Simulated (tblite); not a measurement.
## Geometry relaxation of C10H38F4Mg8O4Se11 (part 3 of 3)

Continued. System: C10H38F4Mg8O4Se11. Method: GFN1-xTB geometry optimisation, gas phase (tblite 0.8.0). 

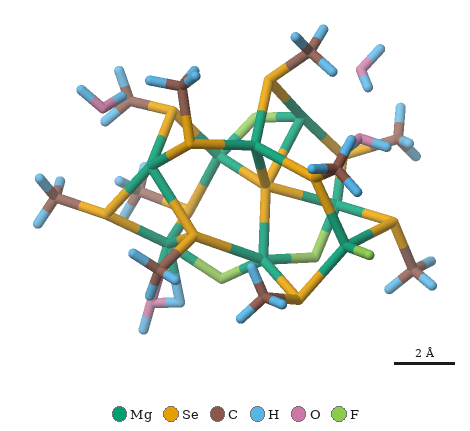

The geometry at step 353 of the log (stick view, seen at a tilt).

### Trajectory as extended XYZ, continued
```
75
Properties=species:S:1:pos:R:3:forces:R:3 step=215 energy=-3383.36981
Mg   -2.8231   -0.4470    0.8666    0.0320   0.0040   0.0020
Mg   -2.8622    1.2976   -2.1364    0.0070  -0.0040   0.0060
Mg   -0.1386   -0.9076   -2.3560    0.0060  -0.0010   0.0150
Mg    1.3169    0.5633    0.9879    0.0200  -0.0180  -0.0180
Mg    1.7238   -2.6562   -0.4789    0.0240   0.0210  -0.0010
Mg   -1.2842   -0.9896    4.1698    0.0210   0.0150   0.0200
Mg   -1.0789   -3.1170    1.1489    0.0010  -0.0180   0.0240
Mg    0.1357    2.8624   -1.6593    0.0010   0.0090   0.0020
Se   -3.3896   -0.0787    3.2117    0.0010   0.0330   0.0320
Se   -1.9783    2.1278    0.0531   -0.0410   0.0100   0.0010
Se   -0.5026   -0.9205    0.0671    0.0200   0.0010  -0.0110
Se   -2.3786   -0.7798   -3.4352   -0.0130   0.0020  -0.0080
Se   -1.7843    3.4765   -3.0618    0.0260  -0.0050   0.0000
Se    1.4978    0.9323   -2.7811    0.0100  -0.0150  -0.0320
Se    3.2021   -0.6989   -0.3040   -0.0400  -0.0310   0.0340
Se    0.9684    0.0128    3.3687    0.0130  -0.0060   0.0130
Se    1.4326    3.0301    0.4673   -0.0250   0.0090   0.0070
Se    0.2326   -4.6244   -0.3400   -0.0180  -0.0670   0.0230
Se   -0.5737   -3.3375    3.5717    0.0100   0.0150   0.0250
C    -1.2916    3.8901   -4.9149   -0.0160   0.0030  -0.0080
H    -1.0051    2.9900   -5.4515    0.0170   0.0220  -0.0170
H    -0.4650    4.5946   -4.9193   -0.0060  -0.0200  -0.0120
H    -2.1498    4.3384   -5.4044   -0.0220   0.0130  -0.0040
C     3.3297    3.1263   -0.0082    0.0090   0.0110   0.0010
H     3.9007    3.1944    0.9120    0.0310   0.0120   0.0190
H     3.5073    4.0123   -0.6079    0.0000   0.0140  -0.0240
H     3.6455    2.2441   -0.5618    0.0040   0.0050  -0.0150
C     4.6665   -1.1643    0.9170    0.0010   0.0180  -0.0260
H     5.3374   -0.3117    0.9559    0.0080   0.0060   0.0190
H     5.2034   -2.0209    0.5208   -0.0170   0.0050   0.0180
H     4.3140   -1.3902    1.9209   -0.0140  -0.0060  -0.0450
C    -2.0948   -0.1418   -5.2640    0.0080   0.0140  -0.0200
H    -2.2725    0.9277   -5.3324    0.0000   0.0240  -0.0080
H    -2.7954   -0.6611   -5.9093   -0.0380  -0.0080   0.0170
H    -1.0853   -0.3593   -5.5977    0.0330   0.0000   0.0250
C    -3.1179    3.7112    0.3559    0.0340  -0.0160  -0.0230
H    -4.1554    3.4003    0.4313   -0.0230   0.0000   0.0050
H    -3.0150    4.4201   -0.4606    0.0240   0.0040  -0.0020
H    -2.8147    4.1838    1.2844    0.0090  -0.0040   0.0020
C     1.5945    0.9944   -4.7430    0.0060   0.0080   0.0070
H     0.7814    1.5827   -5.1596    0.0050  -0.0030   0.0050
H     1.5531   -0.0146   -5.1437   -0.0150   0.0090   0.0120
H     2.5418    1.4456   -5.0208   -0.0050   0.0110  -0.0130
C     1.0116   -5.8846    0.9359   -0.0020   0.0050  -0.0080
H     1.1846   -5.4215    1.9048   -0.0090  -0.0110   0.0000
H     1.9548   -6.2485    0.5434    0.0200   0.0060  -0.0170
H     0.3251   -6.7173    1.0506   -0.0080  -0.0020   0.0090
C    -2.8961    1.7895    3.5189    0.0000  -0.0330   0.0010
H    -2.1479    2.1242    2.8009   -0.0200   0.0050   0.0260
H    -2.4963    1.8825    4.5250   -0.0120   0.0140  -0.0070
H    -3.7858    2.4053    3.4259    0.0210  -0.0260  -0.0110
C     1.4326    1.5929    4.4340    0.0020  -0.0040   0.0140
H     2.5094    1.6327    4.5701    0.0040  -0.0080   0.0110
H     0.9469    1.5220    5.4018   -0.0040  -0.0190   0.0060
H     1.0996    2.4967    3.9293    0.0030  -0.0080   0.0070
C    -1.4009   -4.8623    4.4842   -0.0210  -0.0100   0.0000
H    -2.3888   -5.0608    4.0834   -0.0310  -0.0320  -0.0090
H    -1.4795   -4.6448    5.5440    0.0060   0.0440   0.0030
H    -0.7662   -5.7327    4.3471   -0.0140  -0.0010  -0.0320
O     3.5633   -4.0731    0.6104    0.0330  -0.0340   0.0090
H     3.3126   -3.7362    1.4842   -0.0150   0.0000  -0.0440
H     4.3268   -4.6391    0.7369   -0.0180   0.0110  -0.0020
O     1.9220   -2.6220    2.3309   -0.0090   0.0690   0.0710
H     1.9616   -1.7529    2.8097   -0.0020  -0.0220  -0.0140
H     1.2453   -3.1124    2.8900    0.0250  -0.0050  -0.0010
O    -4.9479    1.7116   -2.0420   -0.0220  -0.0130  -0.0170
H    -5.8996    1.8295   -2.0178    0.0210   0.0110  -0.0170
H    -4.7601    0.9501   -1.4382   -0.0350  -0.0210   0.0250
O     2.1211    3.9701   -2.8381   -0.0060   0.0030  -0.0190
H     2.3100    3.0135   -2.9485   -0.0070   0.0040   0.0070
H     2.8084    4.4542   -3.3005   -0.0250  -0.0050   0.0030
F    -2.8697   -2.4871    1.2474    0.0280   0.0170  -0.0160
F    -3.9155   -0.1223   -0.6511    0.0160   0.0040  -0.0490
F    -1.1667   -0.6213    5.8861   -0.0110  -0.0050  -0.0040
F     1.0751   -2.3537   -2.3933    0.0040  -0.0080   0.0280
75
Properties=species:S:1:pos:R:3:forces:R:3 step=353 energy=-3383.54660
Mg   -2.6375   -0.4904    0.9028    0.0060  -0.0070  -0.0020
Mg   -2.8283    1.1152   -2.0846   -0.0030  -0.0090  -0.0050
Mg    0.0470   -0.8825   -2.3028    0.0040  -0.0130   0.0020
Mg    1.5078    0.7256    0.9332    0.0060   0.0110   0.0070
Mg    1.8649   -2.6125   -0.3848    0.0000  -0.0170  -0.0100
Mg   -1.2208   -1.0227    4.1842   -0.0210  -0.0100  -0.0020
Mg   -0.7531   -3.0560    1.4184   -0.0070  -0.0070   0.0150
Mg    0.1514    2.8143   -1.7548   -0.0070   0.0130  -0.0020
Se   -3.3341   -0.1261    3.2122   -0.0140   0.0080  -0.0130
Se   -1.8363    2.0656    0.0368   -0.0130   0.0200  -0.0100
Se   -0.2782   -0.8579    0.1453   -0.0230   0.0060   0.0110
Se   -2.2030   -0.9377   -3.3669   -0.0110  -0.0050   0.0270
Se   -1.8909    3.3081   -3.0344    0.0040   0.0010   0.0070
Se    1.5966    0.9894   -2.9258   -0.0070  -0.0070   0.0120
Se    3.3600   -0.6505   -0.2419    0.0120  -0.0200   0.0040
Se    0.9953    0.0191    3.2821    0.0040   0.0100  -0.0030
Se    1.5804    3.1643    0.2978   -0.0120  -0.0030   0.0010
Se    0.3974   -4.5883   -0.1586    0.0050  -0.0230  -0.0310
Se   -0.6698   -3.4359    3.8368    0.0050   0.0130  -0.0090
C    -1.7893    3.9566   -4.8884    0.0040   0.0050  -0.0010
H    -1.4871    3.1662   -5.5692    0.0080  -0.0060  -0.0070
H    -1.0751    4.7723   -4.9447    0.0000   0.0010  -0.0050
H    -2.7725    4.3187   -5.1743    0.0080  -0.0050   0.0090
C     3.4227    3.3059   -0.3547   -0.0060   0.0070   0.0020
H     4.0600    3.5642    0.4850    0.0140   0.0010   0.0060
H     3.4768    4.0922   -1.1007   -0.0010   0.0040  -0.0100
H     3.7639    2.3699   -0.7930    0.0000  -0.0050   0.0010
C     4.7281   -1.0456    1.1010   -0.0010   0.0020   0.0050
H     5.3478   -0.1614    1.2149    0.0100  -0.0080   0.0140
H     5.3416   -1.8736    0.7588   -0.0140   0.0160  -0.0020
H     4.2818   -1.3008    2.0595    0.0140  -0.0070  -0.0010
C    -1.9990   -0.2307   -5.1770    0.0200   0.0100  -0.0120
H    -1.5585    0.7641   -5.1715   -0.0050  -0.0100  -0.0110
H    -2.9821   -0.1815   -5.6354    0.0060  -0.0060   0.0060
H    -1.3688   -0.9025   -5.7514   -0.0050   0.0210   0.0050
C    -2.8283    3.7518    0.3071    0.0110   0.0030   0.0040
H    -3.8463    3.6526   -0.0585   -0.0080   0.0080  -0.0020
H    -2.3345    4.5622   -0.2224    0.0040   0.0050  -0.0150
H    -2.8473    3.9773    1.3686    0.0020  -0.0130  -0.0030
C     1.3919    1.1395   -4.8721   -0.0030  -0.0050   0.0050
H     0.6532    1.8954   -5.1254    0.0030   0.0060  -0.0040
H     1.0909    0.1849   -5.2930   -0.0030  -0.0030  -0.0050
H     2.3520    1.4242   -5.2915   -0.0040   0.0060   0.0040
C     1.2427   -5.8517    1.0696    0.0100   0.0020   0.0000
H     1.4081   -5.4120    2.0509   -0.0020   0.0050   0.0020
H     2.1939   -6.1695    0.6570    0.0150  -0.0080  -0.0050
H     0.5868   -6.7109    1.1682   -0.0020  -0.0040  -0.0030
C    -2.9964    1.7782    3.4886   -0.0040  -0.0220  -0.0070
H    -2.0765    2.0979    3.0028    0.0040   0.0100   0.0060
H    -2.9245    1.9628    4.5551    0.0130   0.0010   0.0200
H    -3.8321    2.3394    3.0836   -0.0060   0.0140  -0.0050
C     1.8734    0.6953    4.9037    0.0140   0.0310   0.0080
H     2.8700    0.2733    4.9963   -0.0030   0.0010  -0.0280
H     1.2737    0.3990    5.7604   -0.0060   0.0130  -0.0120
H     1.9397    1.7787    4.8638    0.0000  -0.0170   0.0090
C    -2.3480   -4.3957    4.1536   -0.0300  -0.0040  -0.0110
H    -3.1659   -3.9737    3.5736    0.0290   0.0050  -0.0090
H    -2.5840   -4.3313    5.2111   -0.0090  -0.0100  -0.0120
H    -2.2101   -5.4382    3.8784   -0.0050   0.0330   0.0100
O     3.7245   -3.9708    0.7179    0.0050   0.0020  -0.0070
H     3.3927   -3.5941    1.5462    0.0060  -0.0040   0.0050
H     4.4822   -4.5149    0.9377   -0.0030   0.0020  -0.0030
O     1.9482   -2.6305    2.4724    0.0110  -0.0350   0.0030
H     1.7200   -1.6671    2.8316    0.0010   0.0050   0.0060
H     1.8293   -3.1770    3.2586    0.0040   0.0210  -0.0080
O    -4.9476    1.3466   -2.2577   -0.0210   0.0130   0.0020
H    -5.8988    1.4461   -2.3257    0.0030  -0.0040   0.0080
H    -4.7889    0.6523   -1.5804    0.0050  -0.0240   0.0170
O     1.8859    4.0846   -3.1415    0.0040  -0.0090   0.0040
H     2.1955    3.1614   -3.2432   -0.0050   0.0080  -0.0010
H     2.3996    4.6306   -3.7400   -0.0100  -0.0120   0.0110
F    -2.5843   -2.4830    1.3391   -0.0080   0.0030  -0.0010
F    -3.7461   -0.2189   -0.6432   -0.0040   0.0040   0.0080
F    -0.9963   -0.5101    5.8606    0.0020  -0.0050   0.0050
F     1.2810   -2.3195   -2.2909    0.0060  -0.0040   0.0040
75
Properties=species:S:1:pos:R:3:forces:R:3 step=392 energy=-3383.56653
Mg   -2.6261   -0.5103    0.9241    0.0080  -0.0060  -0.0070
Mg   -2.8647    1.0985   -2.0719   -0.0060   0.0060  -0.0060
Mg    0.0208   -0.9069   -2.2764    0.0000  -0.0040  -0.0070
Mg    1.5235    0.7364    0.9242   -0.0080  -0.0050   0.0070
Mg    1.9002   -2.6116   -0.3765   -0.0130   0.0030  -0.0070
Mg   -1.2050   -1.0520    4.1774   -0.0100   0.0000   0.0110
Mg   -0.7146   -3.0748    1.4216    0.0020   0.0000   0.0130
Mg    0.1134    2.8033   -1.7415    0.0050  -0.0010  -0.0020
Se   -3.3210   -0.1330    3.2271   -0.0030   0.0050   0.0120
Se   -1.8726    2.0695    0.0288    0.0040   0.0000   0.0060
Se   -0.2703   -0.8577    0.1684    0.0000  -0.0100   0.0040
Se   -2.2379   -0.9590   -3.3351    0.0070   0.0000  -0.0050
Se   -1.9078    3.2788   -3.0580    0.0000  -0.0010  -0.0030
Se    1.5649    0.9676   -2.8943   -0.0090   0.0070   0.0070
Se    3.3895   -0.6421   -0.2132    0.0100   0.0030  -0.0010
Se    1.0111    0.0112    3.2663    0.0080   0.0040   0.0010
Se    1.5612    3.1740    0.3017   -0.0040  -0.0040   0.0000
Se    0.4589   -4.6038   -0.1604   -0.0040   0.0020  -0.0030
Se   -0.7404   -3.4795    3.8327   -0.0080   0.0040  -0.0060
C    -1.7525    3.9176   -4.9126   -0.0050  -0.0030   0.0040
H    -1.3997    3.1336   -5.5770    0.0050   0.0030   0.0080
H    -1.0613    4.7545   -4.9447   -0.0060  -0.0070  -0.0070
H    -2.7337    4.2479   -5.2399    0.0010   0.0010   0.0060
C     3.4018    3.3090   -0.3575    0.0040   0.0000  -0.0010
H     4.0394    3.5887    0.4757    0.0050   0.0020  -0.0050
H     3.4555    4.0759   -1.1237   -0.0100   0.0080   0.0040
H     3.7454    2.3632   -0.7731    0.0020  -0.0020   0.0040
C     4.7184   -1.0229    1.1734   -0.0090  -0.0040  -0.0070
H     5.2956   -0.1200    1.3480    0.0030   0.0020  -0.0080
H     5.3785   -1.8101    0.8235    0.0060  -0.0010   0.0060
H     4.2497   -1.3339    2.1040   -0.0010  -0.0090  -0.0010
C    -2.0277   -0.2381   -5.1400    0.0130   0.0040  -0.0070
H    -1.6100    0.7664   -5.1270   -0.0030  -0.0050   0.0090
H    -3.0075   -0.2082   -5.6069    0.0070  -0.0090  -0.0040
H    -1.3762   -0.8907   -5.7123   -0.0090   0.0030   0.0030
C    -2.8410    3.7719    0.2711   -0.0110  -0.0020   0.0090
H    -3.8530    3.6909   -0.1163    0.0070   0.0020   0.0050
H    -2.3212    4.5712   -0.2513   -0.0020   0.0000   0.0020
H    -2.8784    3.9986    1.3320    0.0000  -0.0020  -0.0080
C     1.3721    1.1192   -4.8415    0.0050   0.0060  -0.0060
H     0.6714    1.9095   -5.0977   -0.0070   0.0000  -0.0040
H     1.0281    0.1800   -5.2644   -0.0020  -0.0010   0.0060
H     2.3448    1.3596   -5.2588    0.0090   0.0030   0.0000
C     1.3281   -5.8534    1.0664   -0.0020   0.0080  -0.0040
H     1.4864   -5.4107    2.0476    0.0060   0.0040  -0.0010
H     2.2840   -6.1559    0.6517    0.0000  -0.0020   0.0050
H     0.6863   -6.7233    1.1663    0.0030   0.0000  -0.0070
C    -2.9605    1.7630    3.5329    0.0040   0.0010  -0.0030
H    -2.0638    2.0954    3.0127    0.0000  -0.0080  -0.0040
H    -2.8343    1.9179    4.5999    0.0030   0.0040  -0.0030
H    -3.8115    2.3397    3.1844    0.0000  -0.0020   0.0000
C     1.9404    0.6735    4.8653   -0.0080   0.0090  -0.0070
H     2.9322    0.2348    4.9247   -0.0030   0.0080   0.0070
H     1.3587    0.3872    5.7372    0.0050   0.0020  -0.0020
H     2.0223    1.7554    4.8231    0.0030  -0.0060   0.0080
C    -2.5377   -4.2490    3.9637    0.0130  -0.0020   0.0020
H    -3.2301   -3.7506    3.2901   -0.0130   0.0050  -0.0020
H    -2.8869   -4.1483    4.9862   -0.0060   0.0080   0.0040
H    -2.4793   -5.3025    3.7072   -0.0070  -0.0090  -0.0020
O     3.7850   -3.9545    0.6799    0.0080   0.0020   0.0010
H     3.4683   -3.5997    1.5226    0.0030  -0.0070  -0.0040
H     4.5468   -4.5042    0.8695   -0.0040   0.0050   0.0040
O     1.9852   -2.6370    2.4735   -0.0060   0.0040   0.0070
H     1.7358   -1.6665    2.8160    0.0000  -0.0080  -0.0040
H     1.9958   -3.1424    3.2921    0.0010  -0.0020  -0.0030
O    -4.9929    1.3067   -2.1528    0.0010   0.0060   0.0000
H    -5.9450    1.4170   -2.1458   -0.0060   0.0010  -0.0020
H    -4.7926    0.6015   -1.4941   -0.0010   0.0060  -0.0030
O     1.8378    4.0581   -3.1199    0.0080  -0.0020   0.0050
H     2.1548    3.1354   -3.2059   -0.0080   0.0040  -0.0090
H     2.3680    4.6034   -3.7040   -0.0010  -0.0050  -0.0050
F    -2.5658   -2.4992    1.3240    0.0120   0.0060  -0.0040
F    -3.7490   -0.2569   -0.5993    0.0000  -0.0050   0.0000
F    -0.9597   -0.5404    5.8531    0.0070  -0.0040  -0.0040
F     1.2894   -2.3168   -2.2715    0.0040  -0.0100   0.0050
```

### Key numbers

- outcome: converged
- total energy: −3383.5665 eV
- HOMO: −10.05 eV
- LUMO: −7.59 eV
- point group: C1
- dipole moment: 8.63 D
- hardware: 8 CPU threads, shared host
- wall time: 38 s (CPU time 66 s)
- peak memory: 0.15 GiB

### Remarks

The bonding changed during the run.

Hardware: 8 threads of Arm Neoverse V2. The machine was shared with other jobs.
